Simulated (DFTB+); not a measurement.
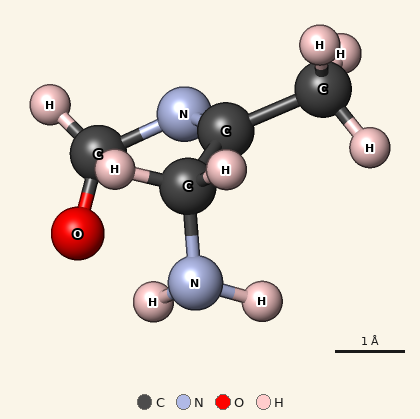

**Figure 1.** The structure (ball-and-stick view, seen at a tilt). Bond lengths as drawn: C–C 1.50 to 1.56 Å, C–H 1.03 to 1.12 Å, C–N 1.31 to 1.41 Å, C–O 1.22 Å and H–N 1.09 to 1.12 Å.

**C4H8N2O: excited-state calculation**

C4H8N2O, computed with DFTB2, R-SCC (DFTB+ 25.1).

The geometry: force field.

The program's output:
```
|  DFTB+ development version (commit: a23bfb2)

Reading input file 'dftb_in.hsd'
Parser version: 14

--------------------------------------------------------------------------------
Reading SK-files:
./slakos/cc.spl
./slakos/cn.spl
./slakos/co.spl
./slakos/ch.spl
./slakos/nn.spl
./slakos/no.spl
./slakos/nh.spl
./slakos/oo.spl
./slakos/oh.spl
./slakos/hh.spl
Done.

Processed input in HSD format written to 'dftb_pin.hsd'

Starting initialization...
--------------------------------------------------------------------------------
OpenMP threads:              1
Chosen random seed:          900521851
Current stacksize:           unlimited
Mode:                        Static calculation
Self consistent charges:     Yes
SCC-tolerance:                 0.100000E-07
Max. scc iterations:                    100
Shell resolved Hubbard:      No
Spin polarisation:           No
Nr. of up electrons:            20.000000
Nr. of down electrons:          20.000000
Periodic boundaries:         No
Electronic solver:           Relatively robust
Casida solver:               Stratmann, SubSpace:   20
Mixer:                       Broyden mixer
Mixing parameter:                  0.200000
Nr. of chrg. vec. in memory:            100
Max. SCC-cycles:                        100
Electronic temperature:              0.100000E-07 H      0.272114E-06 eV
Initial charges:             Set automatically (system chrg:   0.000E+00)
Included shells:             C:  s, p
                             N:  s, p
                             O:  s, p
                             H:  s
Extra options:
                             Mulliken analysis

--------------------------------------------------------------------------------

***  Geometry step: 0

 iSCC Total electronic   Diff electronic      SCC error
    1   -0.18469259E+02    0.00000000E+00    0.71688365E+00
    2   -0.18494391E+02   -0.18469259E+02    0.44948952E+00
    3   -0.18509801E+02   -0.25132004E-01    0.75381977E-01
    4   -0.18509766E+02   -0.15409944E-01    0.11582426E+00
    5   -0.18510853E+02    0.34908322E-04    0.31617470E-01
    6   -0.18510945E+02   -0.10864757E-02    0.20413237E-02
    7   -0.18510945E+02   -0.92556988E-04    0.27290612E-02
    8   -0.18510946E+02   -0.35298040E-07    0.23536255E-03
    9   -0.18510946E+02   -0.88945190E-06    0.22641939E-04
   10   -0.18510946E+02   -0.54859584E-08    0.19890484E-04
   11   -0.18510946E+02   -0.44838799E-10    0.15011334E-05
   12   -0.18510946E+02   -0.52729376E-10    0.65861842E-06
   13   -0.18510946E+02   -0.19184654E-12    0.72412404E-06
   14   -0.18510946E+02   -0.35527137E-14    0.20899833E-07
   15   -0.18510946E+02   -0.46185278E-13    0.12102694E-07
   16   -0.18510946E+02   -0.71054274E-14    0.51700377E-09

>> Stratmann diagonalisation of response matrix
   Total dimension of A+B:    320 inital subspace:    320
>> Stratmann converged

Total Energy:                      -17.8908685316 H         -486.8353 eV
Extrapolated to 0K:                -17.8908685316 H         -486.8353 eV
Total Mermin free energy:          -17.8908685316 H         -486.8353 eV
Force related energy:              -17.8908685316 H         -486.8353 eV

--------------------------------------------------------------------------------
--------------------------------------------------------------------------------
SCC                                    +       0.01 ( 14.3%)       0.02 ( 28.8%)
Post-SCC processing                    +       0.06 ( 84.2%)       0.06 ( 70.0%)
--------------------------------------------------------------------------------
Missing                                +       0.00 (  1.5%)       0.00 (  1.2%)
Total                                  =       0.07 (100.0%)       0.08 (100.0%)
--------------------------------------------------------------------------------
```

File detailed.out:
```
Fermi distribution function

Calculation with static geometry

********************************************************************************
 iSCC Total electronic   Diff electronic      SCC error
   16   -0.18510946E+02   -0.71054274E-14    0.51700377E-09
********************************************************************************

 Total charge:    -0.00000000

 Atomic gross charges (e)
 Atom           Charge
    1      -0.22820531
    2       0.18341642
    3       0.00901042
    4      -0.35506562
    5      -0.29248489
    6       0.39687861
    7      -0.37859143
    8       0.08282425
    9       0.09341364
   10       0.08094017
   11       0.02933561
   12       0.05545250
   13       0.17163025
   14       0.14224269
   15       0.00920269

Nr. of electrons (up):     40.00000000
Atom populations (up)
 Atom       Population
    1       4.22820531
    2       3.81658358
    3       3.99098958
    4       5.35506562
    5       5.29248489
    6       3.60312139
    7       6.37859143
    8       0.91717575
    9       0.90658636
   10       0.91905983
   11       0.97066439
   12       0.94454750
   13       0.82836975
   14       0.85775731
   15       0.99079731

l-shell populations (up)
 Atom Sh.   l       Population
    1   1   0       1.26404942
    1   2   1       2.96415589
    2   1   0       1.19987699
    2   2   1       2.61670658
    3   1   0       1.19196485
    3   2   1       2.79902473
    4   1   0       1.48542224
    4   2   1       3.86964338
    5   1   0       1.48527257
    5   2   1       3.80721233
    6   1   0       1.11192371
    6   2   1       2.49119768
    7   1   0       1.75171625
    7   2   1       4.62687518
    8   1   0       0.91717575
    9   1   0       0.90658636
   10   1   0       0.91905983
   11   1   0       0.97066439
   12   1   0       0.94454750
   13   1   0       0.82836975
   14   1   0       0.85775731
   15   1   0       0.99079731

Orbital populations (up)
 Atom Sh.   l   m       Population  Label
    1   1   0   0       1.26404942  s
    1   2   1  -1       0.98314172  p_y
    1   2   1   0       0.98806807  p_z
    1   2   1   1       0.99294610  p_x
    2   1   0   0       1.19987699  s
    2   2   1  -1       0.90989957  p_y
    2   2   1   0       0.83546615  p_z
    2   2   1   1       0.87134086  p_x
    3   1   0   0       1.19196485  s
    3   2   1  -1       0.95447272  p_y
    3   2   1   0       0.89675808  p_z
    3   2   1   1       0.94779393  p_x
    4   1   0   0       1.48542224  s
    4   2   1  -1       1.17009362  p_y
    4   2   1   0       1.39531861  p_z
    4   2   1   1       1.30423114  p_x
    5   1   0   0       1.48527257  s
    5   2   1  -1       1.17651636  p_y
    5   2   1   0       1.36439870  p_z
    5   2   1   1       1.26629727  p_x
    6   1   0   0       1.11192371  s
    6   2   1  -1       0.83281970  p_y
    6   2   1   0       0.86314898  p_z
    6   2   1   1       0.79522900  p_x
    7   1   0   0       1.75171625  s
    7   2   1  -1       1.75093699  p_y
    7   2   1   0       1.54050972  p_z
    7   2   1   1       1.33542847  p_x
    8   1   0   0       0.91717575  s
    9   1   0   0       0.90658636  s
   10   1   0   0       0.91905983  s
   11   1   0   0       0.97066439  s
   12   1   0   0       0.94454750  s
   13   1   0   0       0.82836975  s
   14   1   0   0       0.85775731  s
   15   1   0   0       0.99079731  s

Fermi level:                        -0.1454224221 H           -3.9571 eV
Band energy:                       -17.6289709885 H         -479.7087 eV
TS:                                  0.0000000000 H            0.0000 eV
Band free energy (E-TS):           -17.6289709885 H         -479.7087 eV
Extrapolated E(0K):                -17.6289709885 H         -479.7087 eV
Input / Output electrons (q):     40.0000000000     40.0000000000

Energy H0:                         -18.5390414588 H         -504.4730 eV
Energy SCC:                          0.0280953736 H            0.7645 eV
Total Electronic energy:           -18.5109460852 H         -503.7085 eV
Repulsive energy:                    0.6200775536 H           16.8732 eV
Total energy:                      -17.8908685316 H         -486.8353 eV
Extrapolated to 0:                 -17.8908685316 H         -486.8353 eV
Total Mermin free energy:          -17.8908685316 H         -486.8353 eV
Force related energy:              -17.8908685316 H         -486.8353 eV

Non-constrained calculation

SCC converged

Dipole moment:    0.33559623   -0.79673880   -0.33860728 au
Dipole moment:    0.85300059   -2.02510821   -0.86065394 Debye
```

File band.out:
```
 KPT            1  SPIN            1  KWEIGHT    1.0000000000000000
     1    -24.2066  2.00000
     2    -21.1249  2.00000
     3    -19.7430  2.00000
     4    -17.2110  2.00000
     5    -15.1168  2.00000
     6    -14.4853  2.00000
     7    -12.0355  2.00000
     8    -11.4247  2.00000
     9    -10.8984  2.00000
    10    -10.6943  2.00000
    11    -10.2454  2.00000
    12     -9.7911  2.00000
    13     -9.6546  2.00000
    14     -9.3774  2.00000
    15     -9.1427  2.00000
    16     -7.9319  2.00000
    17     -7.6469  2.00000
    18     -7.2973  2.00000
    19     -6.3266  2.00000
    20     -5.4999  2.00000
    21     -2.4144  0.00000
    22     -0.1951  0.00000
    23      5.7660  0.00000
    24      7.2775  0.00000
    25      8.6019  0.00000
    26      9.3202  0.00000
    27      9.4005  0.00000
    28     11.1365  0.00000
    29     11.8401  0.00000
    30     12.0411  0.00000
    31     12.4135  0.00000
    32     16.1107  0.00000
    33     16.8117  0.00000
    34     18.0807  0.00000
    35     25.7501  0.00000
    36     30.8547  0.00000
```

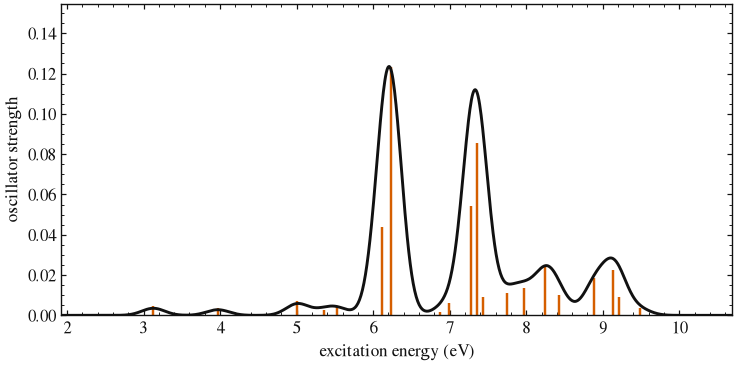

**Figure 2.** Computed excitations as sticks (degenerate states added up, dark ones marked on the axis), with a Gaussian envelope of 0.35 eV full width at half maximum, scaled to the tallest. Of the 20 states the lowest lies at 3.13 eV (f = 0.004); the strongest line is at 6.24 eV, or 199 nm (f = 0.123).

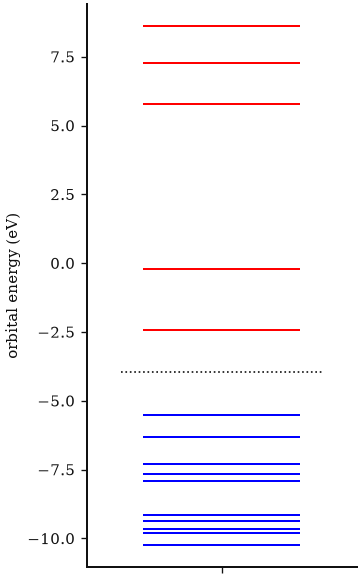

**Figure 3.** Orbital energies near the frontier; the dotted line parts filled from empty levels, and levels within 0.02 eV of each other stand side by side. Highest filled −5.50 eV, lowest empty −2.41 eV, 3.09 eV apart.

This output came from the following input.

The input (dftb_in.hsd):
```
Geometry = GenFormat {
  <<< "geo.gen"
}
Hamiltonian = DFTB {
  SCC = Yes
  SlaterKosterFiles = Type2FileNames {
    Prefix = "slakos/"
    Separator = ""
    Suffix = ".spl"
    LowerCaseTypeName = Yes
  }
  MaxAngularMomentum = {
    C = "p"
    N = "p"
    O = "p"
    H = "s"
  }
  Charge = 0
  SCCTolerance = 1e-08
}
ExcitedState = {
  Casida = {
    NrOfExcitations = 20
    Symmetry = Singlet
    Diagonaliser = Stratmann {}
  }
}
Options = {
  WriteResultsTag = Yes
}
ParserOptions = {
  ParserVersion = 14
}
```

File geo.gen:
```
15 C
C N O H
   1  1      0.124900     -1.947300     -0.458000
   2  1      0.030100     -0.394700     -0.416600
   3  1      0.861800      0.270900      0.645400
   4  2      0.140500      0.667000      1.795600
   5  2     -0.727000      0.205100     -1.295000
   6  1     -0.848500      1.591100     -1.238400
   7  3     -1.042600      2.247600     -0.230500
   8  4     -0.557600     -2.265700     -1.250100
   9  4      1.100600     -2.209500     -0.650600
  10  4     -0.225300     -2.307100      0.522300
  11  4      1.652000     -0.436400      1.012300
  12  4      1.427200      1.149600      0.260400
  13  4     -0.615600      1.429100      1.461100
  14  4     -0.570500     -0.098900      2.091300
  15  4     -0.771800      2.048700     -2.219700
```

Launch command:
```bash
dftb+ > output.log
```

Results in brief:

```tsv
quantity	value
outcome	converged
Mermin free energy	−17.890869 hartree
basis functions	36
HOMO	−5.50 eV
LUMO	−2.41 eV
dipole moment	2.36 D
lowest excitation	3.13 eV
hardware	1 thread of Intel Xeon (Sapphire Rapids), 32 GiB of memory available, shared host
peak memory	0.072 GiB
```

Notes:

Settings chosen away from the usual ones: roots.

The DFTB+ run behind this (15 atoms in its input) took 0.14 s (wall time) on one thread of Intel Xeon Platinum 8488C (Sapphire Rapids). The machine was shared with other jobs, which can slow a run.
